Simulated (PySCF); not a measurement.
CuH2 (charge −1): geometry relaxation (part 2 of 2)

Continued. System: CuH2, charge −1. Method: MP2/aug-cc-pVDZ, RHF (PySCF 2.14.0). A bond length was changed on purpose from its optimised value.

Geometry of the input (Å):
```
Cu -0.0171  -0.0214  1.5527
H  -0.0348  -0.0432  3.1053
H  0.0174  0.0216  -1.5527
```

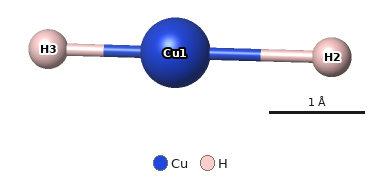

*The geometry at step 7 of the log (ball-and-stick view, seen at a tilt; atoms are numbered from 1 in the order of the input).*

**Log, continued**
```
--------------- RMP2_Scanner gradients ---------------
         x                y                z
0 Cu     0.0002456568     0.0003015049    -0.0214962180
1 H    -0.0002121533    -0.0002612792     0.0186822225
2 H    -0.0000335034    -0.0000402257     0.0028139955
----------------------------------------------
cycle 9: E = -1640.89476836  dE = -0.00898403  norm(grad) = 0.0286234
Step    8 : Displace = 5.944e-02/7.964e-02 (rms/max) Trust = 5.978e-02 (-) Grad = 1.653e-02/2.150e-02 (rms/max) E (change) = -1640.8947683624 (-8.984e-03) Quality = 0.803
Hessian Eigenvalues: 5.00000e-02 5.00000e-02 5.00000e-02 ... 1.00000e-01 1.65011e-01 3.16381e-01

Geometry optimization cycle 10
Cartesian coordinates (Angstrom)
 Atom        New coordinates             dX        dY        dZ
  Cu  -0.011307  -0.014090   1.017327   -0.000292 -0.000331  0.021964
   H  -0.028818  -0.035812   2.579897    0.000285  0.000332 -0.022605
   H   0.005625   0.006901  -0.491864    0.000006 -0.000001  0.000641
converged SCF energy = -1640.09140066484
E(RMP2_Scanner) = -1640.896084146  E_corr = -0.804683481156232
E(SCS-RMP2_Scanner) = -1640.81505606948  E_corr = -0.723655404640346
--------------- RMP2_Scanner gradients ---------------
         x                y                z
0 Cu     0.0001129235     0.0001405696    -0.0101411571
1 H    -0.0001312735    -0.0001630757     0.0117448235
2 H     0.0000183500     0.0000225061    -0.0016036664
----------------------------------------------
cycle 10: E = -1640.89608415  dE = -0.00131578  norm(grad) = 0.0156023
Step    9 : Displace = 1.820e-02/2.261e-02 (rms/max) Trust = 8.454e-02 (+) Grad = 9.008e-03/1.175e-02 (rms/max) E (change) = -1640.8960841460 (-1.316e-03) Quality = 1.559
Hessian Eigenvalues: 5.00000e-02 5.00000e-02 5.00000e-02 ... 9.99999e-02 1.00000e-01 2.71698e-01

Geometry optimization cycle 11
Cartesian coordinates (Angstrom)
 Atom        New coordinates             dX        dY        dZ
  Cu  -0.011603  -0.014447   1.042410   -0.000296 -0.000357  0.025083
   H  -0.028390  -0.035288   2.542732    0.000428  0.000523 -0.037164
   H   0.005493   0.006735  -0.479782   -0.000132 -0.000166  0.012082
converged SCF energy = -1640.08931072411
E(RMP2_Scanner) = -1640.89666375327  E_corr = -0.807353029157637
E(SCS-RMP2_Scanner) = -1640.81519018568  E_corr = -0.725879461568996
--------------- RMP2_Scanner gradients ---------------
         x                y                z
0 Cu    -0.0000555631    -0.0000672731     0.0047407279
1 H     0.0000191342     0.0000229403    -0.0016027545
2 H     0.0000364289     0.0000443328    -0.0031379735
----------------------------------------------
cycle 11: E = -1640.89666375  dE = -0.000579607  norm(grad) = 0.00590779
Step   10 : Displace = 2.681e-02/3.717e-02 (rms/max) Trust = 1.196e-01 (+) Grad = 3.411e-03/4.742e-03 (rms/max) E (change) = -1640.8966637533 (-5.796e-04) Quality = 0.863
Hessian Eigenvalues: 5.00000e-02 5.00000e-02 5.00000e-02 ... 1.00000e-01 1.10614e-01 2.55500e-01

Geometry optimization cycle 12
Cartesian coordinates (Angstrom)
 Atom        New coordinates             dX        dY        dZ
  Cu  -0.011521  -0.014355   1.036458    0.000082  0.000091 -0.005952
   H  -0.028441  -0.035345   2.546360   -0.000051 -0.000056  0.003628
   H   0.005462   0.006700  -0.477458   -0.000031 -0.000035  0.002324
converged SCF energy = -1640.08942823451
E(RMP2_Scanner) = -1640.89670944118  E_corr = -0.807281206668993
E(SCS-RMP2_Scanner) = -1640.81524778571  E_corr = -0.725819551195237
--------------- RMP2_Scanner gradients ---------------
         x                y                z
0 Cu    -0.0000104220    -0.0000124466     0.0008666124
1 H    -0.0000061176    -0.0000078237     0.0005768201
2 H     0.0000165395     0.0000202703    -0.0014434325
----------------------------------------------
cycle 12: E = -1640.89670944  dE = -4.56879e-05  norm(grad) = 0.00177997
Step   11 : Displace = 4.243e-03/5.953e-03 (rms/max) Trust = 1.691e-01 (+) Grad = 1.028e-03/1.444e-03 (rms/max) E (change) = -1640.8967094412 (-4.569e-05) Quality = 1.170
Hessian Eigenvalues: 5.00000e-02 5.00000e-02 5.00000e-02 ... 9.99999e-02 1.14861e-01 2.07822e-01

Geometry optimization cycle 13
Cartesian coordinates (Angstrom)
 Atom        New coordinates             dX        dY        dZ
  Cu  -0.011500  -0.014333   1.035139    0.000021  0.000022 -0.001319
   H  -0.028424  -0.035321   2.544455    0.000017  0.000024 -0.001905
   H   0.005424   0.006654  -0.474234   -0.000038 -0.000046  0.003224
converged SCF energy = -1640.08915805398
E(RMP2_Scanner) = -1640.89671725702  E_corr = -0.807559203034984
E(SCS-RMP2_Scanner) = -1640.81520922012  E_corr = -0.726051166134804
--------------- RMP2_Scanner gradients ---------------
         x                y                z
0 Cu    -0.0000001088    -0.0000001566     0.0000125542
1 H    -0.0000035469    -0.0000043877     0.0003149024
2 H     0.0000036557     0.0000045443    -0.0003274566
----------------------------------------------
cycle 13: E = -1640.89671726  dE = -7.81584e-06  norm(grad) = 0.000454549
Step   12 : Displace = 2.293e-03/3.225e-03 (rms/max) Trust = 2.391e-01 (+) Grad = 2.624e-04/3.275e-04 (rms/max) E (change) = -1640.8967172570 (-7.816e-06) Quality = 1.199
Hessian Eigenvalues: 5.00000e-02 5.00000e-02 5.00000e-02 ... 1.00000e-01 1.21244e-01 1.49137e-01

Geometry optimization cycle 14
Cartesian coordinates (Angstrom)
 Atom        New coordinates             dX        dY        dZ
  Cu  -0.011499  -0.014332   1.035078    0.000001  0.000001 -0.000060
   H  -0.028412  -0.035305   2.543328    0.000012  0.000016 -0.001127
   H   0.005411   0.006638  -0.473046   -0.000013 -0.000017  0.001188
converged SCF energy = -1640.08903324596
E(RMP2_Scanner) = -1640.89671821288  E_corr = -0.807684966920232
E(SCS-RMP2_Scanner) = -1640.8151892162  E_corr = -0.726155970234859
--------------- RMP2_Scanner gradients ---------------
         x                y                z
0 Cu     0.0000003696     0.0000004168    -0.0000274870
1 H    -0.0000002555    -0.0000002960     0.0000200442
2 H    -0.0000001142    -0.0000001208     0.0000074428
----------------------------------------------
cycle 14: E = -1640.89671821  dE = -9.55864e-07  norm(grad) = 3.48309e-05
Step   13 : Displace = 9.461e-04/1.188e-03 (rms/max) Trust = 3.000e-01 (+) Grad = 2.011e-05/2.749e-05 (rms/max) E (change) = -1640.8967182129 (-9.559e-07) Quality = 1.358
Hessian Eigenvalues: 5.00000e-02 5.00000e-02 5.00000e-02 ... 1.00000e-01 1.23509e-01 1.44025e-01

Geometry optimization cycle 15
Cartesian coordinates (Angstrom)
 Atom        New coordinates             dX        dY        dZ
  Cu  -0.011500  -0.014333   1.035118   -0.000001 -0.000001  0.000039
   H  -0.028411  -0.035304   2.543285    0.000001  0.000001 -0.000043
   H   0.005411   0.006638  -0.473043    0.000000  0.000000  0.000003
converged SCF energy = -1640.08903076095
E(RMP2_Scanner) = -1640.89671889978  E_corr = -0.807688138832721
E(SCS-RMP2_Scanner) = -1640.81518940662  E_corr = -0.726158645677122
--------------- RMP2_Scanner gradients ---------------
         x                y                z
0 Cu     0.0000000259     0.0000000249    -0.0000013546
1 H    -0.0000000134    -0.0000000133     0.0000007550
2 H    -0.0000000125    -0.0000000116     0.0000005996
----------------------------------------------
cycle 15: E = -1640.8967189  dE = -6.86899e-07  norm(grad) = 1.66323e-06
Step   14 : Displace = 3.345e-05/4.254e-05 (rms/max) Trust = 3.000e-01 (=) Grad = 9.603e-07/1.355e-06 (rms/max) E (change) = -1640.8967188998 (-6.869e-07) Quality = 381.519
Hessian Eigenvalues: 5.00000e-02 5.00000e-02 5.00000e-02 ... 1.00000e-01 1.23509e-01 1.44025e-01
Converged! =D

converged: True
Cu         -0.01149977       -0.01433320        1.03511761
H          -0.02841084       -0.03530438        2.54328509
H           0.00541090        0.00663769       -0.47304265
converged SCF energy = -1640.08903076097
E(RMP2) = -1640.89671817889  E_corr = -0.807687417914382
E(SCS-RMP2) = -1640.81518878102  E_corr = -0.726158020046281
total energy: -1640.89671818 hartree

WARN: System has nonzero charge -1; the dipole moment is origin-dependent.
Location of origin: [0. 0. 0.]

Dipole moment(X, Y, Z, Debye):  0.05524,  0.06885, -4.97192
 ** Mulliken pop  **
pop of  0 Cu 1s           1.99999
pop of  0 Cu 2s           1.99986
pop of  0 Cu 3s           2.00055
pop of  0 Cu 4s           0.69201
pop of  0 Cu 5s          -0.01804
pop of  0 Cu 6s           0.24234
pop of  0 Cu 7s           0.00942
pop of  0 Cu 2px          2.00000
pop of  0 Cu 2py          2.00000
pop of  0 Cu 2pz          1.99999
pop of  0 Cu 3px          1.99920
pop of  0 Cu 3py          1.99920
pop of  0 Cu 3pz          2.00274
pop of  0 Cu 4px          0.00047
pop of  0 Cu 4py          0.00050
pop of  0 Cu 4pz          0.37946
pop of  0 Cu 5px          0.00001
pop of  0 Cu 5py          0.00001
pop of  0 Cu 5pz         -0.01576
pop of  0 Cu 6px          0.00029
pop of  0 Cu 6py          0.00030
pop of  0 Cu 6pz          0.20617
pop of  0 Cu 7px         -0.00002
pop of  0 Cu 7py         -0.00002
pop of  0 Cu 7pz         -0.00593
pop of  0 Cu 3dxy         1.90023
pop of  0 Cu 3dyz         1.89045
pop of  0 Cu 3dz^2        1.73817
pop of  0 Cu 3dxz         1.89048
pop of  0 Cu 3dx2-y2      1.90023
pop of  0 Cu 4dxy        -0.00194
pop of  0 Cu 4dyz        -0.00173
pop of  0 Cu 4dz^2       -0.00284
pop of  0 Cu 4dxz        -0.00173
pop of  0 Cu 4dx2-y2     -0.00194
pop of  0 Cu 5dxy         0.09784
pop of  0 Cu 5dyz         0.10298
pop of  0 Cu 5dz^2        0.13305
pop of  0 Cu 5dxz         0.10298
pop of  0 Cu 5dx2-y2      0.09784
pop of  0 Cu 6dxy         0.00387
pop of  0 Cu 6dyz         0.00616
pop of  0 Cu 6dz^2        0.04416
pop of  0 Cu 6dxz         0.00615
pop of  0 Cu 6dx2-y2      0.00387
pop of  0 Cu 4f-3         0.00000
pop of  0 Cu 4f-2         0.00000
pop of  0 Cu 4f-1         0.00000
pop of  0 Cu 4f+0         0.00027
pop of  0 Cu 4f+1         0.00000
pop of  0 Cu 4f+2         0.00000
pop of  0 Cu 4f+3         0.00000
pop of  0 Cu 5f-3        -0.00000
pop of  0 Cu 5f-2         0.00000
pop of  0 Cu 5f-1         0.00000
pop of  0 Cu 5f+0         0.00057
pop of  0 Cu 5f+1         0.00000
pop of  0 Cu 5f+2        -0.00000
pop of  0 Cu 5f+3        -0.00000
pop of  1 H 1s            0.68356
pop of  1 H 2s            0.47224
pop of  1 H 3s            0.13768
pop of  1 H 2px           0.00158
pop of  1 H 2py           0.00158
pop of  1 H 2pz           0.00531
pop of  1 H 3px          -0.00048
pop of  1 H 3py          -0.00048
pop of  1 H 3pz          -0.00193
pop of  2 H 1s            0.68356
pop of  2 H 2s            0.47224
pop of  2 H 3s            0.13768
pop of  2 H 2px           0.00158
pop of  2 H 2py           0.00158
pop of  2 H 2pz           0.00531
pop of  2 H 3px          -0.00048
pop of  2 H 3py          -0.00048
pop of  2 H 3pz          -0.00193
 ** Mulliken atomic charges  **
charge of    0Cu =     -0.40188
charge of    1H =     -0.29906
charge of    2H =     -0.29906
```

**Trajectory as extended XYZ (Å, eV, eV/Å), 15 frames, from step=0 to step=14**
```
3
Properties=species:S:1:pos:R:3:forces:R:3 step=0 energy=-44648.63526
Cu   -0.0171   -0.0214    1.5527   -0.0035  -0.0039   0.2534
H    -0.0348   -0.0432    3.1053    0.0138   0.0169  -1.1939
H     0.0174    0.0216   -1.5527   -0.0103  -0.0130   0.9405
3
Properties=species:S:1:pos:R:3:forces:R:3 step=1 energy=-44648.79230
Cu   -0.0171   -0.0214    1.5482    0.0084   0.0106  -0.7751
H    -0.0338   -0.0419    3.0175    0.0028   0.0034  -0.2368
H     0.0164    0.0203   -1.4604   -0.0112  -0.0140   1.0119
3
Properties=species:S:1:pos:R:3:forces:R:3 step=2 energy=-44649.01660
Cu   -0.0167   -0.0208    1.4973    0.0297   0.0368  -2.6503
H    -0.0321   -0.0399    2.8759   -0.0159  -0.0198   1.4214
H     0.0143    0.0177   -1.2679   -0.0138  -0.0171   1.2289
3
Properties=species:S:1:pos:R:3:forces:R:3 step=3 energy=-44649.44325
Cu   -0.0156   -0.0193    1.3881    0.0516   0.0640  -4.6056
H    -0.0302   -0.0376    2.7108   -0.0331  -0.0412   2.9765
H     0.0113    0.0139   -0.9936   -0.0186  -0.0228   1.6292
3
Properties=species:S:1:pos:R:3:forces:R:3 step=4 energy=-44649.92548
Cu   -0.0144   -0.0179    1.2889    0.0237   0.0292  -2.0867
H    -0.0306   -0.0380    2.7416   -0.0027  -0.0032   0.2271
H     0.0105    0.0129   -0.9252   -0.0210  -0.0259   1.8596
3
Properties=species:S:1:pos:R:3:forces:R:3 step=5 energy=-44650.92018
Cu   -0.0114   -0.0142    1.0330   -0.0012  -0.0010   0.0368
H    -0.0298   -0.0370    2.6597    0.0142   0.0173  -1.2293
H     0.0067    0.0082   -0.5873   -0.0130  -0.0164   1.1925
3
Properties=species:S:1:pos:R:3:forces:R:3 step=6 energy=-44648.36218
Cu   -0.0090   -0.0113    0.8213   -0.2031  -0.2525  18.2003
H    -0.0284   -0.0353    2.5372    0.0114   0.0139  -0.9880
H     0.0029    0.0036   -0.2532    0.1917   0.2386 -17.2124
3
Properties=species:S:1:pos:R:3:forces:R:3 step=7 energy=-44650.77686
Cu   -0.0103   -0.0129    0.9323   -0.0454  -0.0561   4.0207
H    -0.0289   -0.0359    2.5860    0.0126   0.0155  -1.1001
H     0.0047    0.0058   -0.4129    0.0328   0.0406  -2.9206
3
Properties=species:S:1:pos:R:3:forces:R:3 step=8 energy=-44651.02133
Cu   -0.0110   -0.0138    0.9954   -0.0126  -0.0155   1.1054
H    -0.0291   -0.0361    2.6025    0.0109   0.0134  -0.9607
H     0.0056    0.0069   -0.4925    0.0017   0.0021  -0.1447
3
Properties=species:S:1:pos:R:3:forces:R:3 step=9 energy=-44651.05714
Cu   -0.0113   -0.0141    1.0173   -0.0058  -0.0072   0.5215
H    -0.0288   -0.0358    2.5799    0.0067   0.0084  -0.6039
H     0.0056    0.0069   -0.4919   -0.0009  -0.0012   0.0825
3
Properties=species:S:1:pos:R:3:forces:R:3 step=10 energy=-44651.07291
Cu   -0.0116   -0.0144    1.0424    0.0029   0.0035  -0.2438
H    -0.0284   -0.0353    2.5427   -0.0010  -0.0012   0.0824
H     0.0055    0.0067   -0.4798   -0.0019  -0.0023   0.1614
3
Properties=species:S:1:pos:R:3:forces:R:3 step=11 energy=-44651.07415
Cu   -0.0115   -0.0144    1.0365    0.0005   0.0006  -0.0446
H    -0.0284   -0.0353    2.5464    0.0003   0.0004  -0.0297
H     0.0055    0.0067   -0.4775   -0.0008  -0.0010   0.0742
3
Properties=species:S:1:pos:R:3:forces:R:3 step=12 energy=-44651.07436
Cu   -0.0115   -0.0143    1.0351    0.0000   0.0000  -0.0006
H    -0.0284   -0.0353    2.5445    0.0002   0.0002  -0.0162
H     0.0054    0.0067   -0.4742   -0.0002  -0.0002   0.0168
3
Properties=species:S:1:pos:R:3:forces:R:3 step=13 energy=-44651.07439
Cu   -0.0115   -0.0143    1.0351    0.0000   0.0000   0.0014
H    -0.0284   -0.0353    2.5433    0.0000   0.0000  -0.0010
H     0.0054    0.0066   -0.4730    0.0000   0.0000  -0.0004
3
Properties=species:S:1:pos:R:3:forces:R:3 step=14 energy=-44651.07441
Cu   -0.0115   -0.0143    1.0351    0.0000   0.0000   0.0001
H    -0.0284   -0.0353    2.5433    0.0000   0.0000   0.0000
H     0.0054    0.0066   -0.4730    0.0000   0.0000   0.0000
```

**Results in brief**

```csv
quantity,value
outcome,converged
total energy,−1640.896718 hartree
SCF energy,−1640.089031 hartree
correlation energy,−0.807687 hartree
basis functions,77
HOMO of the SCF reference,−3.52 eV
LUMO of the SCF reference,3.40 eV
hardware,"1 thread of Arm Neoverse V2, 24 GiB of memory available, shared host"
wall time,3.1 min
peak memory,0.99 GiB
```

**Notes**

Also noted for this run: dipole of an ion depends on the origin.
